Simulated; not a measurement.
# InP: band edges, effective masses and transport

Aim: where do the bands of InP have their extrema, how heavy are electrons and holes, and what Seebeck coefficient follows?

Program: an electronic-structure code. Level of theory: DFT r2SCAN, scalar-relativistic, plane waves, PAW; PAW set soft_1. Results are calculated unless marked as measured.

### 1. The structure

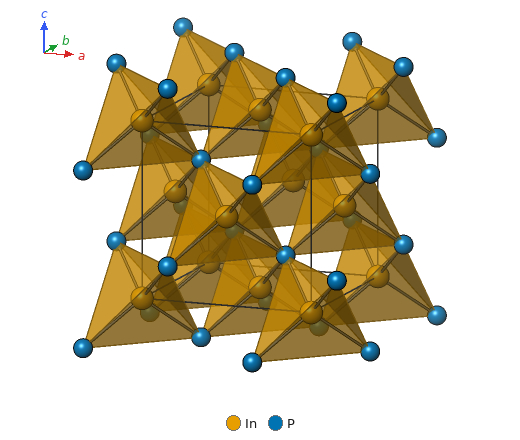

The cell as given, slightly off an axis (indium orange, phosphorus blue). This picture shows the conventional cell, with its axes. Some periodic images of atoms are drawn too.

### 2. A first look on a coarse mesh

A coarse mesh with broad smearing shows cheaply whether there is a gap and how far the cell is from rest. The later settings follow from it.

Contents of input.yaml:

```yaml
crystal:
  lattice:
    - [0.0, 2.9345, 2.9345]
    - [2.9345, 0.0, 2.9345]
    - [2.9345, 2.9345, 0.0]
  atoms:
    - { symbol: In, position: [0.0, 0.0, 0.0] }
    - { symbol: P, position: [0.25, 0.25, 0.25] }
kpoints:
  mp_grid: { grid: [6, 6, 6] }
hamiltonian:
  xc: r2scan
  pseudopotentials: { kind: paw, paw: { folder: soft_1 } }
scf:
  occupations: { method: gaussian, width: 0.1 }
output:
  forces: true
  stress: true
  eigenvalues: true
```

Command:

```sh
> dft run input.yaml --threads 4 --pin off --max-ram 16384MiB --backend cpu --events-out ev --progress --plain --runs-dir out
```

Numbers of over 12 decimals in the logs are rounded to 6 here.

Log:

```text
Engine: dft, aarch64-unknown-linux-gnu
Pseudopotentials: kind: paw
Pseudopotential: In, paw, valence charge 13, recommended cutoff 500 eV (meta_gga), soft_1/In.paw
Pseudopotential: P, paw, valence charge 5, recommended cutoff 500 eV (meta_gga), soft_1/P.paw
Functional definition: r2SCAN
  parameter k0 = 0.174
  parameter k1 = 0.065
  parameter a1 = 4.9479
  exchange = r2scan_x(k0 = k0, k1 = k1, a1 = a1)
  correlation = r2scan_c
Crystal: 2 atoms, lattice volume = 50.540 Å³
Basis set: ecut = 500 eV, 1243 PW (Γ), exchange–correlation on 128×128×128 points (64 copies of the dense FFT grid, shifted against one another)
Bands: 13, of which v1, the nominal top of the filled ones, is band 9 counted from 1 (8 counted from 0)
Symmetry: 24 space group operations
Space group: F-43m (ITA 216), of the structure as read, at distance tolerance 3.7e-5 Å
k-points: 16 of 216 (time reversal used)
Non-local potential: In, projectors of the file, l = 0: 2, l = 1: 2, l = 2: 2, l = 3: 1
Non-local potential: P, projectors of the file, l = 0: 2, l = 1: 2, l = 2: 1
PAW form: soft (Blöchl's): semilocal exchange-correlation on the pseudo side does not see the compensation charge
PAW frozen core: In, regenerated for the run's functional (the file was generated under x = pbe(κ = 0.804, μ = 0.219515), c = pbe(β = 0.066725))
PAW frozen core: P, regenerated for the run's functional (the file was generated under x = pbe(κ = 0.804, μ = 0.219515), c = pbe(β = 0.066725))
PAW one-centre angular grid: In, 590 points (default); XC on 160 Gauss nodes
PAW one-centre angular grid: P, 302 points (default); XC on 160 Gauss nodes
Initial density: superposition of atomic densities (chi_scale 0.1, normalization cell, long waves kept (reshape's long-wave potential 0.00 eV rms))
Initial wavefunctions: pseudopotential atomic-orbital guess
Functional: x = r2scan, c = r2scan; τ floored in thin density (d = 2e-4 eV/Å³)
SCF iter   1: F=—  HF=-6371.874879 eV  |F-HF|=—  |Δ(HF+E_count)|=         —  Δρ=3.59e-2  dr2=8.17e-1  dr2_τ=2.40e-2  ethr=3.10e-3  ⟨swp⟩=6.1  Hψ=1431  notcnv=0
preconditioner: auto → none  [insulator: Δε(μ)=1.248 eV  Ē_g=15.313 eV  σ=0.100 eV  W_gap=1.00  n_scr=14 (ndim 8)  ℏωp=22.2 eV  f_vac=0.000  D(μ)=0.00/eV (n_scr^D=0)  ε∞_Penn≈3.1]
SCF iter   2: F=—  HF=-6371.770312 eV  |F-HF|=—  |Δ(HF+E_count)|=   1.05e-1  Δρ=1.67e-2  dr2=8.63e-2  dr2_τ=1.94e-3  ethr=3.10e-3  ⟨swp⟩=3.1  Hψ=476  notcnv=0
SCF iter   3: F=—  HF=-6371.785934 eV  |F-HF|=—  |Δ(HF+E_count)|=   1.56e-2  Δρ=5.92e-3  dr2=1.32e-2  dr2_τ=5.24e-4  ethr=4.79e-4  ⟨swp⟩=2.9  Hψ=345  notcnv=0
SCF iter   4: F=—  HF=-6371.787315 eV  |F-HF|=—  |Δ(HF+E_count)|=   1.38e-3  Δρ=8.84e-4  dr2=3.23e-4  dr2_τ=1.09e-5  ethr=7.35e-5  ⟨swp⟩=3.0  Hψ=354  notcnv=0
SCF iter   5: F=—  HF=-6371.787224 eV  |F-HF|=—  |Δ(HF+E_count)|=   9.08e-5  Δρ=1.73e-4  dr2=5.90e-6  dr2_τ=3.98e-7  ethr=1.79e-6  ⟨swp⟩=2.0  Hψ=352  notcnv=0
SCF iter   6: F=—  HF=-6371.787236 eV  |F-HF|=—  |Δ(HF+E_count)|=   1.19e-5  Δρ=2.41e-5  dr2=3.71e-7  dr2_τ=4.73e-9  ethr=3.28e-8  ⟨swp⟩=2.9  Hψ=382  notcnv=0
SCF iter   7: F=-6371.787236 eV  HF=-6371.787236 eV  |F-HF|=2.86e-9  |Δ(HF+E_count)|=   6.98e-8  Δρ=3.71e-6  dr2=7.08e-9  dr2_τ=9.84e-11  ethr=5.56e-10  ⟨swp⟩=7.1  Hψ=1128  notcnv=0
SCF 1 converged in 7 iterations: F = -6371.787236 eV  dr2 = 7.08e-9
  greatest PAW one-centre occupation: 0.981 electrons in one spin orbital (limit 2), on the In atom at site 0 (counted from 0), in its partial waves of l = 2
SCF converged after 7 iterations
Free energy (F): -6371.787236 eV
Harris-Foulkes:  -6371.787236 eV  (|F-HF|=2.86e-9)
Internal energy: -6371.787236 eV  (E = F + TS)
E sigma→0 (E₀):  -6371.787236 eV
Fermi energy:    7.378144 eV
--- Per-component energies (eV) ---
  E_band       = -61.660596
  E_kinetic    = 287.541179
  E_local      = -1334.773495  (includes V_loc(G=0)·N_el)
  E_nonlocal   = 359.232614
  E_hartree    = 536.629240
  E_xc         = -199.449667
  E_vxc        = -159.593269  (∫ρ·V_xc dr)
  E_paw        = -4802.797388  (= ΣΔE_a)
  E_vpaw       = -296.688443  (= ΣTr[D̂ρ^β])
  E_aug_tail   = -0.000079  (compensation charges beyond the density's cutoff)
  E_vtau       = 9.363086  (kinetic-family band-sum trace: ∫τ·v_τ [+ j·A + Jᵃ·Aᵃ] dr)
  E_ewald      = -1219.044346
  E_core_change = 0.874707  (= ΣΔE_core)
  E_smearing   = -0.000000  (= −TS)
  E_closure    = 0.000000  (closes the sum)
  Σ components = -6371.787236   (vs F -6371.787236, Δ=0.00e0)
--- Forces (eV/Å), atoms counted from 1 ---
  atom   1  In     0.00000000     0.00000000    -0.00000000
  atom   2  P     -0.00000000     0.00000000     0.00000000
  max |Σ_I F_I| component: 9.25e-17 eV/Å
--- Stress (GPa, compression-positive) ---
        1.402336       0.000000      -0.000000
       -0.000000       1.402336       0.000000
       -0.000000       0.000000       1.402336
  P = ⅓ Tr σ = 1.4023 GPa (14.023 kbar)
--- Band table (eV; the first three rows and the last of 16) ---
  k-point 0: bands = [... 5 lower, -5.1653, 6.8057, 6.8057, 6.8057, 7.9411, 11.2280, 11.2280, 11.2280]
  k-point 1: bands = [... 5 lower, -4.8376, 4.6386, 6.4936, 6.4936, 8.9759, 11.6652, 11.6816, 11.6816]
  k-point 2: bands = [... 5 lower, -3.9969, 2.1544, 6.0054, 6.0054, 8.8134, 12.0183, 12.0183, 13.5282]
  k-point 15: bands = [... 5 lower, -2.6430, 1.0623, 3.9117, 3.9492, 10.3648, 10.7562, 14.0708, 14.3290]
```

The job ended after 1.3 s (4 threads of Arm Neoverse V1, shared host; peak memory 0.43 GiB; 4 s of CPU time).

This step gave:

```
free energy                         : -6371.7872 eV
pressure                            : 1.402 GPa
energy per atom                     : -3185.8936 eV
volume per atom                     : 25.27 Å³/atom
VBM k                               : 0, 0, 0
CBM k                               : 0, 0, 0
gap on the ground-state mesh        : 1.135 eV
direct gap on the ground-state mesh : 1.135 eV
```

The cell starts compressed (1.4 GPa), and the mesh shows a gap of 1.14 eV.

### 3. Relaxing the structure

Gaps and masses hang on the geometry, which is therefore relaxed at this level first.

input.yaml, the sections that differ from step 2:

```yaml
kpoints:
  mp_grid: { grid: [8, 8, 8] }
scf:
  occupations: { method: gaussian, width: 0.02 }
output:
  forces: true
  stress: true
  eigenvalues: true
  write_density: true
  write_potential: true
  elf: true
  volumetric_format: npy
relax:
  adjacent_minimum: "off"
  f_tol: 0.005
  max_steps: 80
  cell: { stress_tol: 0.05 }
# crystal, hamiltonian: as in step 2
```

Log:

```text
[...]
Crystal: 2 atoms, lattice volume = 50.540 Å³
Basis set: ecut = 500 eV, 1243 PW (Γ), exchange–correlation on 128×128×128 points (64 copies of the dense FFT grid, shifted against one another)
Bands: 13, of which v1, the nominal top of the filled ones, is band 9 counted from 1 (8 counted from 0)
Symmetry: 24 space group operations
[...]
k-points: 29 of 512 (time reversal used)
[...]
SCF iter   1: F=—  HF=-6371.882264 eV  |F-HF|=—  |Δ(HF+E_count)|=         —  Δρ=3.58e-2  dr2=8.08e-1  dr2_τ=2.38e-2  ethr=3.10e-3  ⟨swp⟩=6.8  Hψ=2679  notcnv=0
[...]
SCF iter   7: F=-6371.796233 eV  HF=-6371.796233 eV  |F-HF|=2.53e-9  |Δ(HF+E_count)|=   6.28e-8  Δρ=3.71e-6  dr2=7.58e-9  dr2_τ=9.81e-11  ethr=5.56e-10  ⟨swp⟩=11.9  Hψ=2982  notcnv=0
SCF 1 converged in 7 iterations: F = -6371.796233 eV  dr2 = 7.58e-9
[...]
relax step   1: F+E_penalty+E_count = -6371.79623289 eV  Δ(F+E_penalty+E_count) = +0.000e0 eV  max|allowed force component| = 2.405e-16 eV/Å  Δτ_max = 0.0000 Å  P = +1.399 GPa  Ω = 50.540 Å³  (7 SCF iters, dr2 threshold 1.00e-7 eV, accepted)
Crystal: 2 atoms, lattice volume = 51.753 Å³
Basis set: ecut = 500 eV, 1363 PW (Γ), exchange–correlation on 128×128×128 points (64 copies of the dense FFT grid, shifted against one another)
[...]
iter 1 solved again at ethr=2.36e-6 eV; its pass at ethr=3.10e-3 eV (dr2=4.25e-4 eV) is discarded
[...]
SCF iter   6: F=-6371.800261 eV  HF=-6371.800261 eV  |F-HF|=8.04e-9  |Δ(HF+E_count)|=   5.88e-8  Δρ=4.78e-6  dr2=1.54e-8  dr2_τ=3.00e-10  ethr=1.11e-9  ⟨swp⟩=10.2  Hψ=2711  notcnv=0
SCF 2 converged in 6 iterations: F = -6371.800261 eV  dr2 = 1.54e-8
relax step   2: F+E_penalty+E_count = -6371.80026072 eV  Δ(F+E_penalty+E_count) = -4.028e-3 eV  max|allowed force component| = 8.558e-17 eV/Å  Δτ_max = 0.0000 Å  P = -0.282 GPa  Ω = 51.753 Å³  energy of the carried Pulay correction = -6.400e-5 eV  (6 SCF iters, dr2 threshold 2.00e-7 eV, accepted)
Crystal: 2 atoms, lattice volume = 51.546 Å³
[...]
SCF iter   4: F=-6371.800461 eV  HF=-6371.800461 eV  |F-HF|=1.08e-8  |Δ(HF+E_count)|=   3.54e-7  Δρ=1.03e-5  dr2=4.42e-8  dr2_τ=1.82e-9  ethr=1.10e-9  ⟨swp⟩=9.3  Hψ=3026  notcnv=0
SCF 3 converged in 4 iterations: F = -6371.800461 eV  dr2 = 4.42e-8
relax step   3: F+E_penalty+E_count = -6371.80046098 eV  Δ(F+E_penalty+E_count) = -2.003e-4 eV  max|allowed force component| = 1.006e-16 eV/Å  Δτ_max = 0.0000 Å  P = -0.010 GPa  Ω = 51.546 Å³  energy of the carried Pulay correction = -5.316e-5 eV  (4 SCF iters, dr2 threshold 1.99e-7 eV, accepted)
[...]
SCF iter   6: F=-6371.800515 eV  HF=-6371.800515 eV  |F-HF|=7.28e-12  |Δ(HF+E_count)|=  4.10e-10  Δρ=9.16e-8  dr2=7.16e-12  dr2_τ=5.37e-13  ethr=1.00e-12  ⟨swp⟩=6.2  Hψ=2160  notcnv=0
SCF 4 converged in 6 iterations: F = -6371.800515 eV  dr2 = 7.16e-12
relax step   4: F+E_penalty+E_count = -6371.80051536 eV  Δ(F+E_penalty+E_count) = -5.438e-5 eV  max|allowed force component| = 5.320e-17 eV/Å  Δτ_max = 0.0000 Å  P = -0.009 GPa  Ω = 51.546 Å³  stress off target by 8.96e-3 GPa  SCF on the basis re-selected at this cell (its energy is not comparable with the rows above)  (6 SCF iters)
basis re-selected at this cell: Δ(F+E_penalty+E_count) = -5.438e-5 eV, ΔP = +0.001 GPa vs the last step (what re-selecting the basis moved, of the pressure what is left beyond the Pulay correction that the steps carried, after the strain that the cell walked since its last selection, with what the two solves' SCF thresholds leave and, on support functions, any second-order correction that the steps lacked; it is no m [...]
SCF converged after 6 iterations
Free energy (F): -6371.800515 eV
[...]
Internal energy: -6371.800515 eV  (E = F + TS)
E sigma→0 (E₀):  -6371.800515 eV
Fermi energy:    7.063633 eV
[...]
--- Stress (GPa, compression-positive) ---
       -0.008956       0.000000       0.000000
        0.000000      -0.008956       0.000000
        0.000000       0.000000      -0.008956
  P = ⅓ Tr σ = -0.0090 GPa (-0.090 kbar)
--- Band table (eV; the first three rows and the last of 29) ---
  k-point 0: bands = [... 5 lower, -5.2816, 6.5525, 6.5525, 6.5525, 7.5743, 10.9771, 10.9771, 10.9771]
  k-point 1: bands = [... 5 lower, -5.1006, 5.0545, 6.3685, 6.3685, 8.4851, 11.1256, 11.2566, 11.2566]
  k-point 2: bands = [... 5 lower, -4.5976, 3.1135, 5.9975, 5.9975, 8.6483, 11.6835, 11.6835, 12.2290]
  k-point 28: bands = [... 5 lower, -2.8361, 0.9390, 3.5924, 3.6573, 11.1221, 11.2364, 12.5240, 13.1259]
--- Relaxed structure (3 steps of the walk, 3 accepted, 1 SCFs on fresh bases) ---
  F+E_penalty+E_count = -6371.80051536 eV   max|allowed force component| = 5.320e-17 eV/Å   (the final SCF, on the basis selected at the relaxed cell)
  cell:  # Å, volume = 51.5457 Å³
    - [0, 2.953844, 2.953844]
    - [2.953844, 0, 2.953844]
    - [2.953844, 2.953844, 0]
  atoms:
    - { symbol: In, position: [0, 0, 0] }
    - { symbol: P, position: [0.25, 0.25, 0.25] }
```

Wall time 7.5 s (4 threads); peak memory 0.48 GiB.

Step by step:

```
step  energy less that of the first step (eV)  largest force component (eV/Å)  pressure (GPa)  volume (Å³)
   1                                   0.0000                          0.0000            1.40        50.54
   2                                  -0.0040                          0.0000           -0.28        51.75
   3                                  -0.0042                          0.0000           -0.01        51.55
  4*                                  -0.0043                          0.0000           -0.01        51.55
```

Relaxation steps marked * repeat the geometry before them on a plane-wave basis chosen anew for their cell, so energy and pressure can jump there.

Forces are held to the 24 operations that the run works with; a distortion that breaks them can't arise in this run.

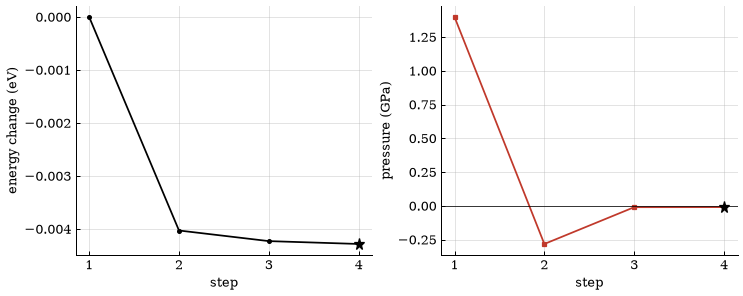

Energy and pressure along the relaxation. Stars mark steps on a basis chosen anew.

```
conventional cell, symmetrised  before  after  change
                         a (Å)   5.869  5.908  +0.7 %
                         b (Å)   5.869  5.908  +0.7 %
                         c (Å)   5.869  5.908  +0.7 %
              volume (Å³/atom)   25.27  25.77  +2.0 %
```

The relaxed structure:

```xyz
2
Lattice="0.0000 2.9538 2.9538 2.9538 0.0000 2.9538 2.9538 2.9538 0.0000" Properties=species:S:1:pos:R:3 pbc="T T T"
In    0.0000    0.0000    0.0000
P     1.4769    1.4769    1.4769
```

Numbers from this step:

| Quantity | Value |
| --- | --- |
| free energy | -6371.8005 eV |
| pressure | -0.008956 GPa |
| energy per atom | -3185.9003 eV |
| volume per atom | 25.77 Å³/atom |
| gap on the ground-state mesh | 1.022 eV |
| direct gap on the ground-state mesh | 1.022 eV |

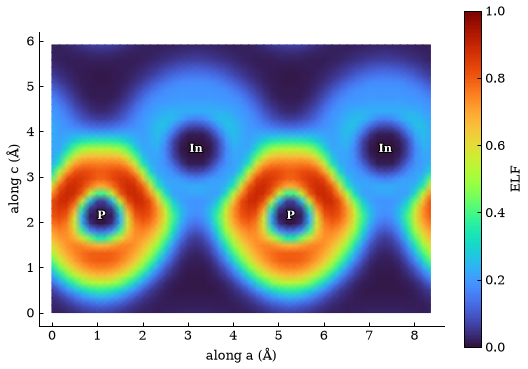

ELF in the ac plane of a cell with a along [110], b along [-110] and c along [001] of the cube at fractional y = 0.000, with atoms of In and P within 0.2 Å of it. It is the smooth field of the valence electrons, not physical close to the nuclei. The map starts off the cell's origin, so that atoms lie inside it.

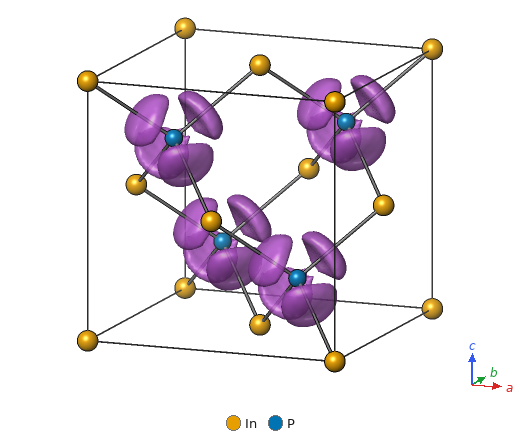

Surface of ELF = 0.81. Bonds to atoms that aren't drawn are left out.

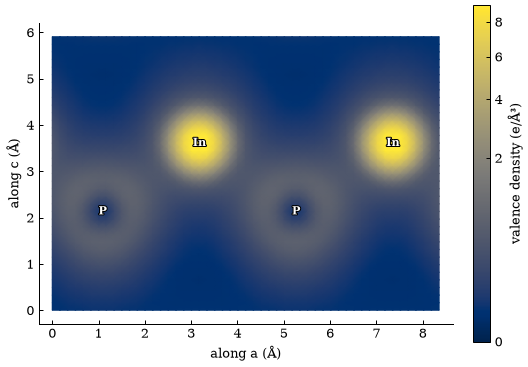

Valence density in the ac plane of a cell with a along [110], b along [-110] and c along [001] of the cube at fractional y = 0.000, with atoms of In and P within 0.2 Å of it. It is the smooth field of the valence electrons, not physical close to the nuclei. The map starts off the cell's origin, so that atoms lie inside it. The colour scale is stretched toward low values.

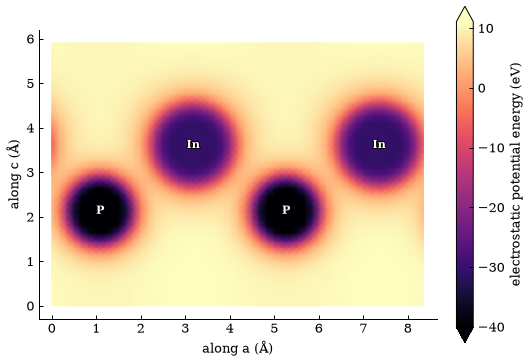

Electrostatic potential energy in the ac plane of a cell with a along [110], b along [-110] and c along [001] of the cube at fractional y = 0.000, with atoms of In and P within 0.2 Å of it. With pseudopotentials it is smooth inside the atoms' cores, unlike the true potential. The map starts off the cell's origin, so that atoms lie inside it.

(Continued in part 2 of 3.)

[Launcher and loader lines and one remark on files are left out of these logs.]

[Logs are printed without paths, hosts, clocks, repeated set-up lines and the standing remarks that a program may print on its own settings, such as how far it seeks lower states.]

[Hosts, paths, dates, database ids (printed as entryN), source tags and the programs' standing remarks are cut or masked in the printed files.]
